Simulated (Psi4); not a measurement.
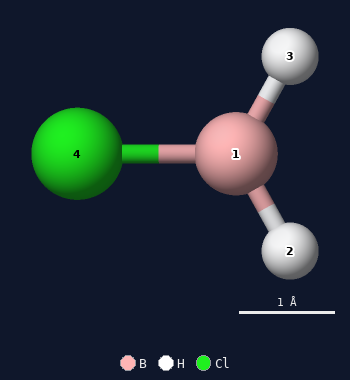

**Figure 1.** The structure (ball-and-stick view, seen on its broad side; atoms are numbered from 1 in the order of the input). Bond lengths as drawn: B–Cl 1.67 Å and B–H 1.17 Å.

# BH₂Cl: excited-state calculation (part 1 of 2)

BH₂Cl, SMILES [H]B([H])Cl, computed with EOM-CC2/jun-cc-pVDZ, RHF (Psi4 1.11).

The geometry comes from this level: GFN2-xTB.

## The input (input.inp)
```
memory 1600 mb

molecule molecule1 {
  0 1
  B
  H 1 r2
  H 1 r3 2 a3
  Cl 1 r4 2 a4 3 d4

  r2 = 1.171704
  r3 = 1.171773
  a3 = 121.89775
  r4 = 1.673086
  a4 = 119.05265
  d4 = -179.98298
  symmetry c1
  no_reorient
  no_com
}

set globals {
  scf_type        pk
  roots_per_irrep [4]
}

E, wfn = energy("eom-cc2/jun-cc-pVDZ", return_wfn=True)
```

Launch command:
```bash
psi4 -n 1 input.inp input.out
```

## Log
```
Psi4 1.11 release

   => Loading Basis Set <=

    Name: JUN-CC-PVDZ
    Role: ORBITAL
    Keyword: BASIS

         ---------------------------------------------------------
                                   SCF
                              RHF Reference
                        1 Threads,   1525 MiB Core
         ---------------------------------------------------------

  ==> Geometry <==

    Molecular point group: c1
    Full point group: C1

    Geometry (in Angstrom), charge = 0, multiplicity = 1:

       Center              X                  Y                   Z               Mass
    ------------   -----------------  -----------------  -----------------  -----------------
         B            0.000316554987     1.044753772891     0.580374336971    11.009305360000
         H            0.000316554987     1.044753772891     1.752078336971     1.007825032230
         H            0.000316554987     2.039580189763    -0.038796369557     1.007825032230
         CL          -0.000117908203    -0.417814173658    -0.232098171097    34.968852682000

  Running in c1 symmetry.

  Rotational constants: A =      7.97098  B =      0.56218  C =      0.52514 [cm^-1]
  Rotational constants: A = 238963.84777  B =  16853.69737  C =  15743.34700 [MHz]
  Nuclear repulsion =   38.958034797186045

  Charge       = 0
  Multiplicity = 1
  Electrons    = 24
  Nalpha       = 12
  Nbeta        = 12

  ==> Algorithm <==

  SCF Algorithm Type is PK.
  DIIS enabled.
  MOM disabled.
  Fractional occupation disabled.
  Guess Type is SAD.
  Energy threshold   = 1.00e-08
  Density threshold  = 1.00e-08
  Integral threshold = 1.00e-12

  ==> Primary Basis <==

  Basis Set: JUN-CC-PVDZ
    Blend: JUN-CC-PVDZ
    Number of shells: 24
    Number of basis functions: 50
    Number of Cartesian functions: 52
    Spherical Harmonics?: true
    Max angular momentum: 2

  ==> Integral Setup <==

  Using in-core PK algorithm.
   Calculation information:
      Number of atoms:                   4
      Number of AO shells:              24
      Number of primitives:             86
      Number of atomic orbitals:        52
      Number of basis functions:        50

      Integral cutoff                 1.00e-12
      Number of threads:                 1

  Performing in-core PK
  Using 1626900 doubles for integral storage.
  We computed 45150 shell quartets total.
  Whereas there are 45150 unique shell quartets.

  ==> DiskJK: Disk-Based J/K Matrices <==

    J tasked:                  Yes
    K tasked:                  Yes
    wK tasked:                  No
    Memory [MiB]:             1144
    Schwarz Cutoff:          1E-12

  Minimum eigenvalue in the overlap matrix is 7.1287659440E-03.
  Reciprocal condition number of the overlap matrix is 1.3526442579E-03.
    Using symmetric orthogonalization.

  ==> Pre-Iterations <==

  SCF Guess: Superposition of Atomic Densities via on-the-fly atomic UHF (no occupation information).

   -------------------------
    Irrep   Nso     Nmo
   -------------------------
     A         50      50
   -------------------------
    Total      50      50
   -------------------------

  ==> Iterations <==

                        Total Energy        Delta E     RMS |[F,P]|

   @RHF iter SAD:  -484.90737158038291   -4.84907e+02   0.00000e+00
   @RHF iter   1:  -485.36097469518603   -4.53603e-01   2.00389e-03 ADIIS/DIIS
   @RHF iter   2:  -485.37065228242221   -9.67759e-03   5.56635e-04 ADIIS/DIIS
   @RHF iter   3:  -485.37168358253393   -1.03130e-03   1.81452e-04 ADIIS/DIIS
   @RHF iter   4:  -485.37181428070267   -1.30698e-04   5.19872e-05 DIIS
   @RHF iter   5:  -485.37182768946849   -1.34088e-05   1.37873e-05 DIIS
   @RHF iter   6:  -485.37182860140200   -9.11934e-07   4.16154e-06 DIIS
   @RHF iter   7:  -485.37182865517275   -5.37707e-08   7.59733e-07 DIIS
   @RHF iter   8:  -485.37182865726550   -2.09275e-09   1.26133e-07 DIIS
   @RHF iter   9:  -485.37182865732183   -5.63318e-11   1.95303e-08 DIIS
   @RHF iter  10:  -485.37182865732342   -1.59162e-12   2.74429e-09 DIIS
  Energy and wave function converged.

  ==> Post-Iterations <==

    Orbital Energies [Eh]
    ---------------------

    Doubly Occupied:

       1A   -104.839542     2A    -10.570728     3A     -8.037959
       4A     -8.035629     5A     -8.034790     6A     -7.662573
       7A     -1.135996     8A     -0.711598     9A     -0.573067
      10A     -0.553485    11A     -0.497348    12A     -0.436468

    Virtual:

      13A      0.042022    14A      0.057474    15A      0.061086
      16A      0.061239    17A      0.101412    18A      0.143632
      19A      0.169886    20A      0.173153    21A      0.255895
      22A      0.267860    23A      0.309237    24A      0.323584
      25A      0.460891    26A      0.481602    27A      0.533817
      28A      0.681512    29A      0.732109    30A      0.760030
      31A      0.783521    32A      0.803401    33A      0.896368
      34A      0.937634    35A      0.944941    36A      0.949055
      37A      1.015500    38A      1.156131    39A      1.183292
      40A      1.306541    41A      1.355749    42A      1.441145
      43A      1.463671    44A      1.685045    45A      1.844602
      46A      1.963567    47A      2.081299    48A      2.307309
      49A      2.620756    50A      2.649069

    Final Occupation by Irrep:
              A
    DOCC [    12 ]
    NA   [    12 ]
    NB   [    12 ]

  @RHF Final Energy:  -485.37182865732342

   => Energetics <=

    Nuclear Repulsion Energy =             38.9580347971860448
    One-Electron Energy =                -746.4813593765520636
    Two-Electron Energy =                 222.1514959220425567
    Total Energy =                       -485.3718286573234195

Computation Completed

Properties will be evaluated at   0.000000,   0.000000,   0.000000 [a0]

Properties computed using the SCF density matrix

 Multipole Moments:

 ------------------------------------------------------------------------------------
     Multipole            Electronic (a.u.)      Nuclear  (a.u.)        Total (a.u.)
 ------------------------------------------------------------------------------------

 L = 1.  Multiply by 2.5417464519 to convert [e a0] to [Debye]
 Dipole X            :         -0.0002448            0.0003996            0.0001548
 Dipole Y            :         -2.0183551            2.2776149            0.2592597
 Dipole Z            :         -1.1210766            1.2651428            0.1440662
 Magnitude           :                                                    0.2965985

 ------------------------------------------------------------------------------------

	total time  =          2 seconds =       0.03 minutes
 MINTS: Wrapper to libmints.

   Calculation information:
      Number of threads:                 1
      Number of atoms:                   4
      Number of AO shells:              24
      Number of SO shells:              24
      Number of primitives:             86
      Number of atomic orbitals:        52
      Number of basis functions:        50

      Number of irreps:                  1
      Integral cutoff                 1.00e-12
      Number of functions per irrep: [  50 ]

 OEINTS: Overlap, kinetic, potential, dipole, and quadrupole integrals
         stored in file 35.

      Computing two-electron integrals...done
      Computed 734379 non-zero two-electron integrals.
        Stored in file 33.

	Wfn Parameters:
	--------------------
	Wavefunction         = CC2
	Number of irreps     = 1
	Number of MOs        = 50
	Number of active MOs = 50
	AO-Basis             = NONE
	Semicanonical        = false
	Reference            = RHF
	Print Level          = 1

	IRREP	# MOs	# FZDC	# DOCC	# SOCC	# VIRT	# FZVR
	-----	-----	------	------	------	------	------
	 A	   50	    0	    12	    0	    38	    0
	Transforming integrals...
	IWL integrals will be deleted.
	(OO|OO)...
	Presorting SO-basis two-electron integrals.
	Sorting File: SO Ints (nn|nn) nbuckets = 1
	Constructing frozen core operators
	Starting first half-transformation.
	Sorting half-transformed integrals.
	First half integral transformation complete.
	Starting second half-transformation.
	Two-electron integral transformation complete.
	(OO|OV)...
	Starting second half-transformation.
	Two-electron integral transformation complete.
	(OO|VV)...
	Starting second half-transformation.
	Two-electron integral transformation complete.
	(OV|OO)...
	Starting first half-transformation.
	Sorting half-transformed integrals.
	First half integral transformation complete.
	Starting second half-transformation.
	Two-electron integral transformation complete.
	(OV|OV)...
	Starting second half-transformation.
	Two-electron integral transformation complete.
	(OV|VV)...
	Starting second half-transformation.
	Two-electron integral transformation complete.
	(VV|OO)...
	Starting first half-transformation.
	Sorting half-transformed integrals.
	First half integral transformation complete.
	Starting second half-transformation.
	Two-electron integral transformation complete.
	(VV|OV)...
	Starting second half-transformation.
	Two-electron integral transformation complete.
	(VV|VV)...
	Starting second half-transformation.
	Two-electron integral transformation complete.
	Frozen core energy     =      0.00000000000000

	Size of irrep 0 of <ab|cd> integrals:      2.085 (MW) /     16.681 (MB)
	Total:                                     2.085 (MW) /     16.681 (MB)

	Size of irrep 0 of <ia|bc> integrals:      0.658 (MW) /      5.268 (MB)
	Total:                                     0.658 (MW) /      5.268 (MB)

	Size of irrep 0 of tijab amplitudes:       0.208 (MW) /      1.663 (MB)
	Total:                                     0.208 (MW) /      1.663 (MB)

	Nuclear Rep. energy          =     38.95803479718604
	SCF energy                   =   -485.37182865732342
	One-electron energy          =   -746.48135961854098
	Two-electron energy          =    222.15149616403187
	Reference energy             =   -485.37182865732308

	total time  =          0 seconds =       0.00 minutes
            **************************
            *                        *
            *        CCENERGY        *
            *                        *
            **************************

    Nuclear Rep. energy (wfn)     =   38.958034797186045
    SCF energy          (wfn)     = -485.371828657323420
    Reference energy    (file100) = -485.371828657323078

    Input parameters:
    -----------------
    Wave function   =     CC2
    Reference wfn   =     RHF
    Brueckner       =     No
    Memory (Mbytes) =     1600.0
    Maxiter         =     50
    R_Convergence   =     1.0e-07
    E_Convergence   =     1.0e-06
    Restart         =     Yes
    DIIS            =     Yes
    AO Basis        =     NONE
    ABCD            =     NEW
    Cache Level     =     2
    Cache Type      =     LOW
    Print Level     =     1
    Num. of threads =     1
    # Amps to Print =     10
    Print MP2 Amps? =     No
    Analyze T2 Amps =     No
    Print Pair Ener =     No
    Local CC        =     No
    SCS-MP2         =     False
    SCSN-MP2        =     False
    SCS-CCSD        =     False

MP2 correlation energy -0.2322064093463097
                Solving CC Amplitude Equations
                ------------------------------
  Iter             Energy              RMS        T1Diag      D1Diag    New D1Diag    D2Diag
  ----     ---------------------    ---------   ----------  ----------  ----------   --------
     0        -0.232206409346310    0.000e+00    0.000000    0.000000    0.000000    0.116887
     1        -0.232162376422302    2.674e-02    0.005458    0.023145    0.023145    0.116887
     2        -0.233570427903100    1.003e-02    0.006885    0.029819    0.029819    0.119358
     3        -0.234105758272195    6.220e-03    0.008932    0.039807    0.039807    0.120581
     4        -0.234070385604832    1.250e-03    0.009212    0.041547    0.041547    0.120835
     5        -0.234075514716620    2.974e-04    0.009266    0.041922    0.041922    0.120869
     6        -0.234077763109313    5.708e-05    0.009271    0.041961    0.041961    0.120873
     7        -0.234077623589124    1.006e-05    0.009271    0.041963    0.041963    0.120874
     8        -0.234077530383835    2.744e-06    0.009271    0.041962    0.041962    0.120874
     9        -0.234077538118093    6.139e-07    0.009271    0.041963    0.041963    0.120874
    10        -0.234077540421075    1.736e-07    0.009271    0.041963    0.041963    0.120874
    11        -0.234077541486783    3.975e-08    0.009271    0.041963    0.041963    0.120874

    Iterations converged.

    Largest TIA Amplitudes:
             10   4         0.0316026905
             10   0         0.0227839582
             10  14         0.0125744945
              8  11         0.0064949775
             10   7         0.0062685426
             11  11        -0.0046638533
             10  17         0.0044648272
              8  16         0.0041601082
              7   8        -0.0038442794
              9  26         0.0037934678

    Largest TIjAb Amplitudes:
      9   9  13  13        -0.0265795494
     10  10  22  22        -0.0251077834
     10  10   4   4        -0.0236896382
     10  10  21  21        -0.0219056651
     10  10  17  17        -0.0196234288
     10  10  24  24        -0.0194578275
     11  11  22  22        -0.0193436145
      7   7   4   4        -0.0187453435
     11  11  24  24        -0.0182778156
      9   9  10  10        -0.0181126272

    SCF energy       (wfn)                    = -485.371828657323420
    Reference energy (file100)                = -485.371828657323078

    Opposite-spin MP2 correlation energy      =   -0.177952106441690
    Same-spin MP2 correlation energy          =   -0.054254302904619
    Singles MP2 correlation energy            =   -0.000000000000000
    MP2 correlation energy                    =   -0.232206409346310
      * MP2 total energy                      = -485.604035066669383
    CC2 correlation energy                    =   -0.234077541486783
      * CC2 total energy                      = -485.605906198809862

			**************************
			*                        *
			*         CCHBAR         *
			*                        *
			**************************

	**********************************************************
	*  CCEOM: An Equation of Motion Coupled Cluster Program  *
	**********************************************************

	Nuclear Rep. energy (wfn)     =   38.958034797186045
	SCF energy          (wfn)     = -485.371828657323420
	Reference energy    (file100) = -485.371828657323078
	CC2 energy          (file100) =   -0.234077541486783

	Input parameters:
	-----------------
	Reference wfn   =     RHF
	Reference EOM wfn=     RHF
	Memory (Mbytes) =  1600.0
	ABCD            =     NEW
	Cache Level     =    2
	Cache Type      =     LRU
	Num. of threads =     1
	Local CC        =     No
```

Time and hardware: the Psi4 run behind this (4 atoms in its input) needed 27 s of wall time on one thread of AMD EPYC 7R43 (Zen 3). The host was shared with other jobs, which can slow a run.
